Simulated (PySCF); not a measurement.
**C6H12OSi: density, localisation and related maps**

The calculation's input:

```
{"job": {"kind": "nmr", "xc": "PBE0", "basis": "pcSseg-1"}, "charge": 0, "multiplicity": 1}
C     -1.415904    -1.050556    -1.701586
C     -0.296718    -0.664947    -1.098066
C     -0.170192    -0.044277     0.220994
C     -1.466762     0.350831     0.899059
O     -2.115980    -0.744442     1.510057
Si     1.182216    -0.730288     1.402520
C      1.027012     0.901879     0.475142
C      1.922194     1.299978    -0.676819
H     -2.399192    -0.903629    -1.286903
H     -1.389845    -1.522990    -2.668483
H      0.641804    -0.851456    -1.603063
H     -2.139891     0.843996     0.181097
H     -1.272626     1.051656     1.714188
H     -2.261397    -1.415943     0.834441
H      0.893925    -0.789906     2.819043
H      2.071483    -1.722295     0.824513
H      0.730042     1.773637     1.051946
H      1.350814     1.832195    -1.438174
H      2.392371     0.438324    -1.143929
H      2.711497     1.958912    -0.319013
```

Run with:

```sh
OMP_NUM_THREADS=1 python probes_run.py task.json out
```

Geometry: GFN2-xTB.

All numbers below come from PBE0/pcSseg-1, SCF density, gas phase, non-relativistic (PySCF).

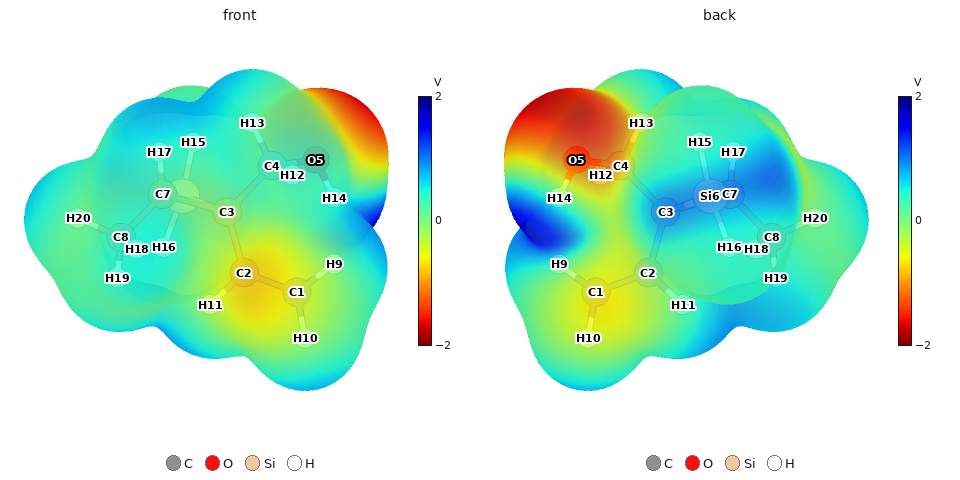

Figure 1. The molecular electrostatic potential painted on the density surface at 0.002 e/bohr³, seen from the front and from behind; red is negative and blue positive.

### Which sites attract a positive test charge, and which a negative one?

A positive charge is drawn to the negative regions and a negative charge to the positive ones. The most negative region (about −1.7 V, or −39 kcal/mol for a unit charge) lies over O5, the most positive (about +1.7 V, or +39 kcal/mol for a unit charge) over H14. O5 is a likely acceptor of a hydrogen bond.

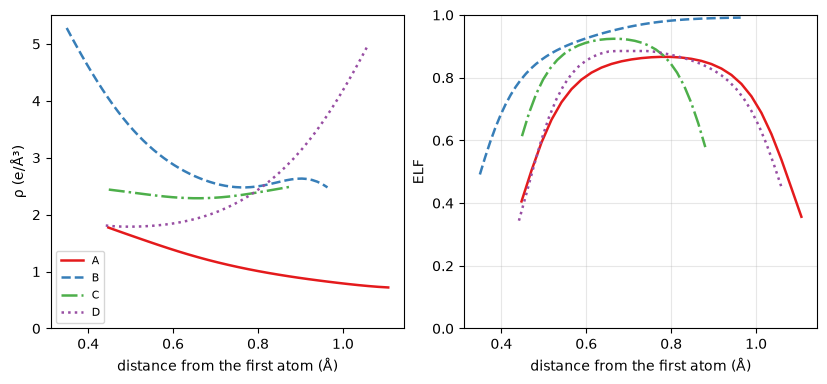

Figure 2. Electron density and ELF along straight lines between neighbouring atoms. The curves leave out the atomic cores.

### Which curve belongs to which contact (C–C, C–O, C–Si and O–H)? The first atom named is at distance zero.

Curve A: C–Si (1.88 Å): ρ is about 0.84 e/Å³ halfway; the ELF peaks at about 0.85 between the atoms (a covalent bond). Curve B: O–H (0.96 Å): the density is about 3.7 e/Å³ at the midpoint; the ELF climbs to about 1 towards the hydrogen, as it does in any bond to H; an ordinary covalent bond to hydrogen. Curve C: C–C (1.33 Å): ρ at the midpoint is about 2.3 e/Å³; the ELF peaks at about 0.90 between the atoms; a short, multiple covalent bond. Curve D: C–O (1.41 Å): the density is about 2.1 e/Å³ at the midpoint, with its minimum of 1.8 e/Å³ about 0.5 Å from C; the ELF peaks at about 0.90 between the atoms: a shared but strongly polarised pair.

The PBE0/pcSseg-1 NMR shielding run behind this (20 atoms in its input) took 44 s of wall time on one thread of Arm Neoverse V1, with a peak memory of 0.92 GiB. The host was shared, so the time is rough.
